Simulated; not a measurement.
**Band gap of WSi2N4/WSi2N4 (MoSi2N4 type bilayer) from density functionals to GW**

Wanted: a ladder of band gaps for WSi2N4/WSi2N4 (MoSi2N4 type bilayer), from density functionals to G0W0.

Calculated with an electronic-structure code; density functionals, hybrids and G0W0, plane waves, PAW.

**1. The structure**

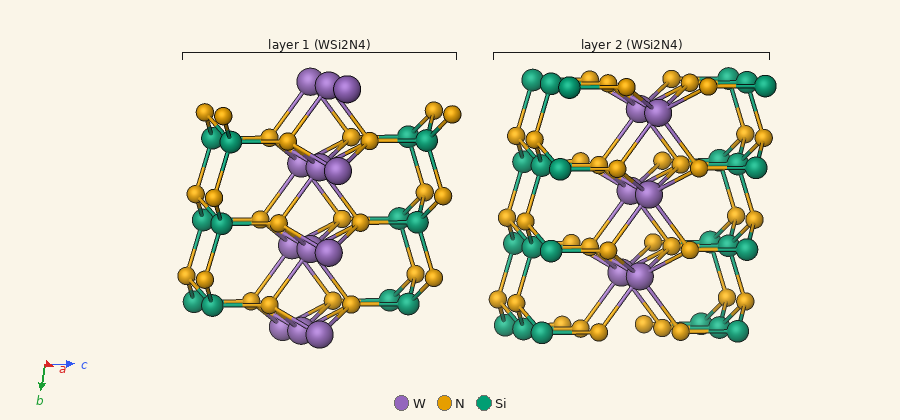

The cell as given, from the side, with the c axis across the page (tungsten purple, nitrogen orange, silicon teal). 2×3×1 cells are drawn. Bonds to atoms that aren't drawn are left out. Some periodic images of atoms are drawn too.

The cell holds 14 atoms: 2 W, 8 N and 4 Si. Its edges and angles: a = 2.883 Å, b = 2.883 Å, c = 56.600 Å, α = 90.0°, β = 90.0°, γ = 120.0°. It derives from N4Si2W1. Regions: layer 1 (WSi2N4), 7 atoms (1 W, 4 N and 2 Si); layer 2 (WSi2N4), 7 atoms (1 W, 4 N and 2 Si). Vacuum lies along c.

Coordinates:

```xyz
14
Lattice="2.8834 0.0000 0.0000 -1.4417 2.4971 0.0000 0.0000 0.0000 56.6000" Properties=species:S:1:pos:R:3
W     0.0000    0.0000   23.4350
N     0.0000    1.6647   24.6763
N     0.0000    1.6647   22.1925
Si    0.0000    1.6647   26.4097
Si    0.0000    1.6647   20.4574
N     1.4417    0.8324   26.9090
N     1.4417    0.8324   19.9498
W     1.4417    0.8324   33.1650
N     0.0000    0.0000   34.4075
N     0.0000    0.0000   31.9238
Si    0.0000    0.0000   36.1426
Si    0.0000    0.0000   30.1906
N     0.0000    1.6647   36.6502
N     0.0000    1.6647   29.6892
```

The structure was relaxed with PBEsol-D3(BJ). At the settings of the band run the largest force is still 0.09 eV/Å. The runs that relaxed it are not among those shown. Spin-orbit coupling is left out unless a step names it. The Coulomb interaction is cut off across the vacuum.

The logs state that the PAW files were generated under PBE.

**2. PBEsol on the 9×9×1 mesh**

Levels along a band path and on the mesh show where this functional puts the band edges.

This step: DFT, PBEsol, plane waves, PAW; PAW set soft_1.

Input file input.yaml:

```yaml
crystal:
  lattice:
    - [2.8834230409, 0.0, 0.0]
    - [-1.4417115205, 2.4971176033, 0.0]
    - [0.0, 0.0, 56.6]
  atoms:
    - { symbol: W, position: [0.0, 0.0, 0.4140451112] }
    - { symbol: "N", position: [0.3333333333, 0.6666666667, 0.435976302] }
    - { symbol: "N", position: [0.3333333333, 0.6666666667, 0.3920936218] }
    - { symbol: Si, position: [0.3333333333, 0.6666666667, 0.4666023862] }
    - { symbol: Si, position: [0.3333333333, 0.6666666667, 0.3614386527] }
    - { symbol: "N", position: [0.6666666667, 0.3333333333, 0.4754239278] }
    - { symbol: "N", position: [0.6666666667, 0.3333333333, 0.3524704008] }
    - { symbol: W, position: [0.6666666667, 0.3333333333, 0.5859537125] }
    - { symbol: "N", position: [0.0, 0.0, 0.6079062639] }
    - { symbol: "N", position: [0.0, 0.0, 0.5640249847] }
    - { symbol: Si, position: [0.0, 0.0, 0.6385613066] }
    - { symbol: Si, position: [0.0, 0.0, 0.5334027474] }
    - { symbol: "N", position: [0.3333333333, 0.6666666667, 0.6475295992] }
    - { symbol: "N", position: [0.3333333333, 0.6666666667, 0.5245443974] }
  periodic: [true, true, false]
kpoints:
  mp_grid: { grid: [9, 9, 1] }
  band_path:
    path:
      - [0, 0, 0]
      - [0.5, 0, 0]
      - [0.3333333333333, 0.3333333333333, 0]
      - [0, 0, 0]
    npoints: 10
hamiltonian:
  xc: pbesol
  pseudopotentials: { kind: paw, paw: { folder: soft_1 }, xc_functional: pbe }
scf:
  occupations: { method: fermi_dirac, width: 0.02 }
  n_extra_bands: 8
output:
  eigenvalues: true
  forces: true
  stress: true
  write_density: true
  write_potential: true
  elf: true
  volumetric_format: npy
```

Started as:

```console
$ dft run input.yaml --threads 3 --pin off --max-ram 92160MiB --backend cuda --events-out ev --progress --plain --runs-dir out --devices 1 --max-vram 13GiB
```

Numbers of over 12 decimals in the logs are rounded to 6 here.

What it wrote:

```text
scf.n_extra_bands = 8 over 42 filled bands (N_el = 84.0): the run solves 50 bands
GPUs: using 1 of 1 available (devices: 1).
Engine: dft, x86_64-unknown-linux-gnu
Pseudopotentials: kind: paw
Pseudopotential: W, paw, valence charge 14, recommended cutoff 420 eV (normal), soft_1/W.paw
Pseudopotential: N, paw, valence charge 5, recommended cutoff 420 eV (normal), soft_1/N.paw
Pseudopotential: Si, paw, valence charge 4, recommended cutoff 420 eV (normal), soft_1/Si.paw
Functional definition: PBEsol
  exchange = pbesol_x
  correlation = pbesol_c
device memory: the entry about to start is reckoned to put 5.9 GiB on a device that reports 28.8 GiB free (of which the cap on the GPU budget leaves the run 13.0 GiB)
GPU FFT provider: cuFFT
GPU libraries: cuBLAS 13.8.2, cuFFT 12.4.0, cuSOLVER 12.3.4
Crystal: 14 atoms, lattice volume = 407.534 Å³
Basis set: ecut = 420 eV, 7965 PW (Γ), exchange–correlation on 40×40×768 points (8 copies of the dense FFT grid, shifted against one another)
Bands: 50, of which v1, the nominal top of the filled ones, is band 42 counted from 1 (41 counted from 0)
Symmetry: 6 space group operations
Space group: P3m1 (ITA 156), of the structure as read, at distance tolerance 7.4e-5 Å
k-points: 12 of 81 (time reversal used)
Non-local potential: W, projectors of the file, l = 0: 3, l = 1: 2, l = 2: 2, l = 3: 1
Non-local potential: N, projectors of the file, l = 0: 2, l = 1: 2, l = 2: 1
Non-local potential: Si, projectors of the file, l = 0: 2, l = 1: 2, l = 2: 1
PAW form: soft (Blöchl's): semilocal exchange-correlation on the pseudo side does not see the compensation charge
PAW frozen core: W, regenerated for the run's functional, and the local potential with it (the file was generated under x = pbe(κ = 0.804, μ = 0.219515), c = pbe(β = 0.066725))
PAW frozen core: N, regenerated for the run's functional, and the local potential with it (the file was generated under x = pbe(κ = 0.804, μ = 0.219515), c = pbe(β = 0.066725))
PAW frozen core: Si, regenerated for the run's functional, and the local potential with it (the file was generated under x = pbe(κ = 0.804, μ = 0.219515), c = pbe(β = 0.066725))
PAW one-centre angular grid: W, 590 points (default); XC on 64 Gauss nodes
PAW one-centre angular grid: N, 110 points (default); XC on 64 Gauss nodes
PAW one-centre angular grid: Si, 110 points (default); XC on 64 Gauss nodes
Initial density: superposition of atomic densities (neutral atoms: chi_scale 0, normalization atom)
Initial wavefunctions: pseudopotential atomic-orbital guess
GPU buffer pool allocated for 153600 grid points (all kernels)
GPU transforms: local potential and band sums: pruned to the plane-wave sphere, on 20×20×384
Functional: x = pbesol(κ = 0.804, μ = 0.123457), c = pbesol(β = 0.046)
SCF iter   1: F=—  HF=-26058.045128 eV  |F-HF|=—  |Δ(HF+E_count)|=         —  Δρ=1.03e-1  dr2=4.72e1  ethr=3.10e-3  ⟨swp⟩=14.6  Hψ=4878  notcnv=0
preconditioner: auto → Resta (q_TF=auto, 2.097 Å⁻¹)  ε∞=2.4  [insulator: Δε(μ)=2.371 eV  Ē_g=12.991 eV  σ=0.020 eV  W_gap=1.00  n_scr=36 (ndim 8)  ℏωp=15.2 eV  f_vac=0.642  D(μ)=0.00/eV (n_scr^D=0)  ε∞_Penn≈2.4  vacuum switching on, ρ_ref=1.2e-2 e/Å³]
SCF iter   2: F=—  HF=-26045.519422 eV  |F-HF|=—  |Δ(HF+E_count)|=    1.25e1  Δρ=4.15e-2  dr2=7.26e0  ethr=3.10e-3  ⟨swp⟩=6.4  Hψ=2469  notcnv=0  defer=30
SCF iter   3: F=—  HF=-26044.291639 eV  |F-HF|=—  |Δ(HF+E_count)|=    1.23e0  Δρ=1.81e-2  dr2=9.00e-1  ethr=3.10e-3  ⟨swp⟩=4.8  Hψ=1467  notcnv=0  defer=29
SCF iter   4: F=—  HF=-26044.142965 eV  |F-HF|=—  |Δ(HF+E_count)|=   1.49e-1  Δρ=7.30e-3  dr2=1.50e-1  ethr=1.07e-3  ⟨swp⟩=4.0  Hψ=1283  notcnv=0  defer=31
SCF iter   5: F=—  HF=-26044.121886 eV  |F-HF|=—  |Δ(HF+E_count)|=   2.11e-2  Δρ=1.36e-3  dr2=1.20e-2  ethr=1.79e-4  ⟨swp⟩=4.2  Hψ=1493  notcnv=0  defer=31
SCF iter   6: F=—  HF=-26044.120790 eV  |F-HF|=—  |Δ(HF+E_count)|=   1.10e-3  Δρ=5.01e-4  dr2=1.35e-3  ethr=1.43e-5  ⟨swp⟩=5.1  Hψ=1568  notcnv=0  defer=31
SCF iter   7: F=—  HF=-26044.121123 eV  |F-HF|=—  |Δ(HF+E_count)|=   3.34e-4  Δρ=3.31e-4  dr2=1.47e-3  ethr=1.60e-6  ⟨swp⟩=4.0  Hψ=1520  notcnv=0  defer=31
SCF iter   8: F=—  HF=-26044.121053 eV  |F-HF|=—  |Δ(HF+E_count)|=   7.01e-5  Δρ=9.93e-5  dr2=5.70e-5  ethr=1.60e-6  ⟨swp⟩=2.7  Hψ=893  notcnv=0  defer=31
SCF iter   9: F=—  HF=-26044.121350 eV  |F-HF|=—  |Δ(HF+E_count)|=   2.97e-4  Δρ=4.30e-5  dr2=1.21e-5  ethr=6.79e-8  ⟨swp⟩=3.4  Hψ=1463  notcnv=0  defer=31
SCF iter  10: F=—  HF=-26044.121350 eV  |F-HF|=—  |Δ(HF+E_count)|=   3.07e-7  Δρ=1.44e-5  dr2=1.32e-6  ethr=1.44e-8  ⟨swp⟩=2.9  Hψ=1180  notcnv=0  defer=31
SCF iter  11: F=—  HF=-26044.121350 eV  |F-HF|=—  |Δ(HF+E_count)|=   2.21e-7  Δρ=7.37e-6  dr2=6.52e-7  ethr=1.58e-9  ⟨swp⟩=3.7  Hψ=1534  notcnv=0  defer=31
SCF iter  12: F=—  HF=-26044.121350 eV  |F-HF|=—  |Δ(HF+E_count)|=   6.82e-9  Δρ=3.86e-6  dr2=1.61e-7  ethr=7.76e-10  ⟨swp⟩=2.5  Hψ=952  notcnv=0  defer=31
SCF iter  13: F=-26044.121350 eV  HF=-26044.121350 eV  |F-HF|=6.27e-9  |Δ(HF+E_count)|=   8.15e-9  Δρ=1.45e-6  dr2=9.54e-9  ethr=1.19e-10  ⟨swp⟩=36.2  Hψ=8889  notcnv=0
SCF 1 converged in 13 iterations: F = -26044.121350 eV  dr2 = 9.54e-9
  Residual-converged pass: ⟨swp⟩=1.2  Hψ=654  notcnv=0  max |occ|·‖R‖ = 7.0e-9 eV (tolerance 1.0e-8 eV)  dr2=9.54e-9  dr2_onsite=2.84e-10  max |Δocc| = 0.0e0
[...]
device memory: the entry about to start is reckoned to put 4.2 GiB on a device that reports 30.4 GiB free (of which the cap on the GPU budget leaves the run 13.0 GiB)
NSCF: frozen V_eff on 31 k-points
WARN: The output density's exchange-correlation potential varies sharply where the density is thin. Do not read a vacuum level from v_tot or v_xc, or from such a field of the output density. On a cell that repeats whose density bears no net charge and no dipole along the vacuum's axis use v_es (v_loc + v_h of the components); under efield.dipole_correction with no amplitude use v_es + v_field, which holds any externa [...]
SCF converged after 13 iterations
Free energy (F): -26044.121350 eV
Harris-Foulkes:  -26044.121350 eV  (|F-HF|=6.27e-9)
Internal energy: -26044.121350 eV  (E = F + TS)
E sigma→0 (E₀):  -26044.121350 eV
Fermi energy:    -4.127017 eV
--- Per-component energies (eV) ---
  E_band       = -1731.329412
  E_kinetic    = 2077.025817
  E_local      = -710714.376610  (includes V_loc(G=0)·N_el)
  E_nonlocal   = 320.519188
  E_hartree    = 354176.929576
  E_xc         = -1237.889051
  E_vxc        = -1268.073896  (∫ρ·V_xc dr)
  E_paw        = -19881.971970  (= ΣΔE_a)
  E_vpaw       = -500.270378  (= ΣTr[D̂ρ^β])
  E_aug_tail   = 0.007221  (compensation charges beyond the density's cutoff)
  E_ewald      = 349214.839730
  E_core_change = 0.794749  (= ΣΔE_core)
  E_smearing   = -0.000000  (= −TS)
  E_closure    = 0.000000  (closes the sum)
  Σ components = -26044.121350   (vs F -26044.121350, Δ=0.00e0)
--- Forces (eV/Å), atoms counted from 1 ---
  atom   1  W     -0.00000000     0.00000000    -0.03623820
  atom   2  N      0.00000000    -0.00000000     0.00720554
  atom   3  N      0.00000000    -0.00000000    -0.02210578
  atom   4  Si     0.00000000    -0.00000000    -0.00238571
  atom   5  Si     0.00000000    -0.00000000    -0.08671020
  atom   6  N     -0.00000000     0.00000000     0.00388965
  atom   7  N     -0.00000000     0.00000000    -0.03786813
  atom   8  W     -0.00000000    -0.00000000     0.03622488
  atom   9  N      0.00000000    -0.00000000     0.02211038
  atom  10  N      0.00000000    -0.00000000    -0.00710498
  atom  11  Si     0.00000000    -0.00000000     0.08669623
  atom  12  Si     0.00000000    -0.00000000     0.00208302
  atom  13  N     -0.00000000     0.00000000     0.03787253
  atom  14  N     -0.00000000     0.00000000    -0.00366179
  max |Σ_I F_I| component: 7.44e-6 eV/Å
--- 2D stress c σ (N/m, compression-positive) ---
        7.391533       0.000000       0.000000
        0.000000       7.391533       0.000000
        0.000000       0.000000       0.000000
  P = ½ c Tr σ = 7.3915 N/m
--- Band table (eV; the first three rows and the last of 12) ---
  k-point 0: bands = [... 38 lower, -7.9465, -7.4665, -5.2784, -5.0371, -2.3275, -2.3275, -2.1097, -2.1097, ... 4 higher]
  k-point 1: bands = [... 38 lower, -7.8077, -7.4173, -5.5770, -5.3556, -2.5212, -2.3245, -2.2896, -2.1064, ... 4 higher]
  k-point 2: bands = [... 38 lower, -7.9442, -7.5075, -6.4002, -6.1821, -2.3534, -2.2260, -2.1227, -2.0076, ... 4 higher]
  k-point 11: bands = [... 38 lower, -7.8895, -7.6747, -5.6413, -5.4221, -3.2030, -2.9842, -0.5420, -0.3108, ... 4 higher]
  ° read free of the cell's end (the report's vacuum.weakly_bound_levels)
```

Wall time 13 s (1 × NVIDIA H100 80GB HBM3 (shared by 6 runs) with 3 threads of AMD EPYC 7R13 (Zen 3), shared host); peak memory 1.1 GiB.

This step gave:

```yaml
filled_bands: 42
gap: 1.834 eV
valence_top_at: Γ
conduction_bottom_at: K
least_direct_gap: 2.219 eV
cell_height: 56.6 Å
thickness_between_outer_atoms: 16.70 Å
ionisation_potential_top_face: 4.927 eV
electron_affinity_top_face: 3.093 eV
```

Over mesh and path the gap is 1.834 eV, from k = Γ to k = (0.333, 0.333, 0.000). The least direct gap found is 2.219 eV, at k = (0.333, 0.333, 0.000). The program's warnings for this run: xc potential rough in thin density.

**3. PBEsol+SOC on the 9×9×1 mesh**

This run has two-component orbitals with spin-orbit coupling.

This step: DFT, PBEsol with spin-orbit coupling, plane waves, PAW; PAW set soft_1.

Edit input.yaml of step 2 so:

```diff
@@ -24,14 +24,13 @@
   band_path:
-    path:
-      - [0, 0, 0]
-      - [0.5, 0, 0]
-      - [0.3333333333333, 0.3333333333333, 0]
-      - [0, 0, 0]
-    npoints: 10
+    path: [[0.0, 0.0, 0.0], [0.5, 0.0, 0.0], [0.3333333333, 0.3333333333, 0.0]]
+    npoints: 1
 hamiltonian:
   xc: pbesol
-  pseudopotentials: { kind: paw, paw: { folder: soft_1 }, xc_functional: pbe }
+  pseudopotentials: { kind: paw_fr, paw: { folder: soft_1 }, xc_functional: pbe }
 scf:
-  occupations: { method: fermi_dirac, width: 0.02 }
-  n_extra_bands: 8
+  occupations: { method: fixed }
+  n_extra_bands: 16
+magnetization:
+  noncollinear: true
+  spin_orbit: true
 output:
```

What it wrote:

```text
[...]
GPUs: using 1 of 1 available (devices: 1).
[...]
non-collinear run that drives no moment, with spin-orbit: no starting moment large enough to seed its density (crystal.atoms[].spin), no starting occupations that ask for one, no magnetisation constraint and no magnetic field, so the semilocal B_xc is pinned to zero
[...]
GPU FFT provider: cuFFT
GPU libraries: cuBLAS 13.8.2, cuFFT 12.4.0, cuSOLVER 12.3.4
Crystal: 14 atoms, lattice volume = 407.534 Å³
Basis set: ecut = 420 eV, 7965 PW (Γ), exchange–correlation on 40×40×768 points (8 copies of the dense FFT grid, shifted against one another)
Bands: 100, of which v1, the nominal top of the filled ones, is band 84 counted from 1 (83 counted from 0)
Symmetry: 6 space group operations + 6 with time reversal
[...]
k-points: 12 of 81 (time reversal used)
[...]
atom  12  Si     0.00000000    -0.00000000     0.00509376
  atom  13  N     -0.00000000     0.00000000     0.03840054
  atom  14  N     -0.00000000     0.00000000    -0.00421806
  max |Σ_I F_I| component: 3.61e-5 eV/Å
--- 2D stress c σ (N/m, compression-positive) ---
        7.192324       0.000000       0.000000
        0.000000       7.192324       0.000000
        0.000000       0.000000       0.000000
  P = ½ c Tr σ = 7.1923 N/m
--- Band table (eV; the first three rows and the last of 12) ---
  k-point 0: bands = [... 80 lower, -5.2781, -5.2781, -5.0371, -5.0371, -2.5110, -2.5110, -2.2930, -2.2930, ... 12 higher]
  k-point 1: bands = [... 80 lower, -5.5741, -5.5728, -5.3526, -5.3513, -2.6248, -2.6173, -2.4003, -2.3960, ... 12 higher]
  k-point 2: bands = [... 80 lower, -6.3903, -6.3876, -6.1718, -6.1698, -2.4758, -2.4672, -2.2526, -2.2480, ... 12 higher]
  k-point 11: bands = [... 80 lower, -5.8338, -5.6145, -5.4352, -5.2158, -3.2168, -3.2089, -2.9978, -2.9899, ... 12 higher]
  ° read free of the cell's end (the report's vacuum.weakly_bound_levels)
[key lines of the parts left out:]
SCF converged after 12 iterations
Magnetization: |M| = 0.0000 μB,  M = (+0.0000, +0.0000, +0.0000) μB
Free energy (F): -26092.383370 eV
Fermi energy:    -5.037122 eV
```

The job ended after 11 s (1 × NVIDIA H100 80GB HBM3 (shared by 6 runs) with 3 threads; peak memory 1.4 GiB; 22 s of CPU time).

This step gave:

```
gap                             : 1.820 eV
valence top at                  : Γ
conduction bottom at            : K
least direct gap                : 1.999 eV
cell height                     : 56.6 Å
thickness between outer atoms   : 16.70 Å
ionisation potential (top face) : 4.927 eV
electron affinity (top face)    : 3.107 eV
```

Over mesh and listed points the gap is 1.820 eV, from k = Γ to k = (0.333, 0.333, 0.000). The least direct gap found is 1.999 eV, at k = (0.333, 0.333, 0.000). PBEsol+SOC against PBEsol: 1.820 − 1.834 = −0.014 eV, with the same mesh, set of files (read in its fully relativistic form for the spin-orbit run) and cutoff, and both edges at the same k points. The spin-orbit run sees mesh and listed points alone, so its gap is an upper bound: the coupling can move an edge off these points, the more so as this crystal has no centre of inversion, and the change over the zone, its sign included where it is small, is not known. The program's warnings for this run: xc potential rough in thin density.

**4. HSE06 on the 9×9×1 mesh**

HSE06 mixes in a quarter of exact exchange at short range.

This step: DFT, HSE06, plane waves, PAW; PAW set soft_1.

Edit input.yaml of step 3 so:

```diff
@@ -27,14 +27,9 @@
 hamiltonian:
-  xc: pbesol
-  pseudopotentials: { kind: paw_fr, paw: { folder: soft_1 }, xc_functional: pbe }
+  xc: hse06
+  pseudopotentials: { kind: paw, paw: { folder: soft_1 } }
 scf:
   occupations: { method: fixed }
-  n_extra_bands: 16
-magnetization:
-  noncollinear: true
-  spin_orbit: true
+  n_extra_bands: 8
 output:
   eigenvalues: true
-  forces: true
-  stress: true
   write_density: true
```

What it wrote:

```text
[...]
GPUs: using 1 of 1 available (devices: 1).
[...]
davidson cushion auto → on  (no smearing: the cushion is to keep the highest requested band from converging to the state above it; pin scf.eigensolver.cushion to override)
[...]
GPU FFT provider: cuFFT
GPU libraries: cuBLAS 13.8.2, cuFFT 12.4.0, cuSOLVER 12.3.4
Crystal: 14 atoms, lattice volume = 407.534 Å³
Basis set: ecut = 420 eV, 7965 PW (Γ)
[...]
k-point 0: bands = [... 38 lower, -8.7523, -8.3569, -5.6881, -5.4630, -1.9021, -1.9021, -1.6983, -1.6983, ... 4 higher]
  k-point 1: bands = [... 38 lower, -8.6775, -8.3088, -6.0364, -5.8288, -2.0819, -1.9021, -1.8650, -1.6981, ... 4 higher]
  k-point 2: bands = [... 38 lower, -8.8426, -8.4083, -6.9290, -6.7248, -1.9188, -1.7967, -1.7016, -1.5923, ... 4 higher]
  k-point 11: bands = [... 38 lower, -8.8144, -8.6141, -6.0473, -5.8421, -3.0199, -2.8151, 0.1044, 0.3541, ... 4 higher]
  the weakly bound empty levels are not read free of the cell's end (exact_exchange)
[key lines of the parts left out:]
Free energy (F): -26403.585931 eV
Fermi energy:    -5.463019 eV
```

Wall time 1.8 min (1 × NVIDIA H100 80GB HBM3 (shared by 6 runs) with 3 threads); peak memory 2.6 GiB.

This step gave:

* gap: 2.443 eV
* valence top at: Γ
* conduction bottom at: K
* least direct gap: 2.822 eV
* ionisation potential (top face): 5.360 eV
* electron affinity (top face): 2.917 eV
* exact-exchange fraction: 0.25

Over mesh and listed points the gap is 2.443 eV, from k = Γ to k = (0.333, 0.333, 0.000). The least direct gap found is 2.822 eV, at k = (0.333, 0.333, 0.000). HSE06 against PBEsol: 2.443 − 1.834 = +0.609 eV, with the same mesh, files and cutoff, and both edges at the same k points. The program's warnings for this run: xc potential rough in thin density.

[end of part 1 of 2]

[Paths, hosts, dates, memory and timing lines, banners, echoed tables and standing remarks are left out of the program output.]

[Logs are printed without paths, hosts, clocks, repeated set-up lines and the standing remarks that a program may print on its own settings, such as how far it seeks lower states.]

[Runs of the session that timed out or met a known fault of the program may be left out.]

[Cells called generated may have been cut or substituted from an entry of the Crystallography Open Database or the Materials Project.]

[Hosts, paths, dates, database ids (printed as entryN), source tags and the programs' standing remarks are cut or masked in the printed files.]
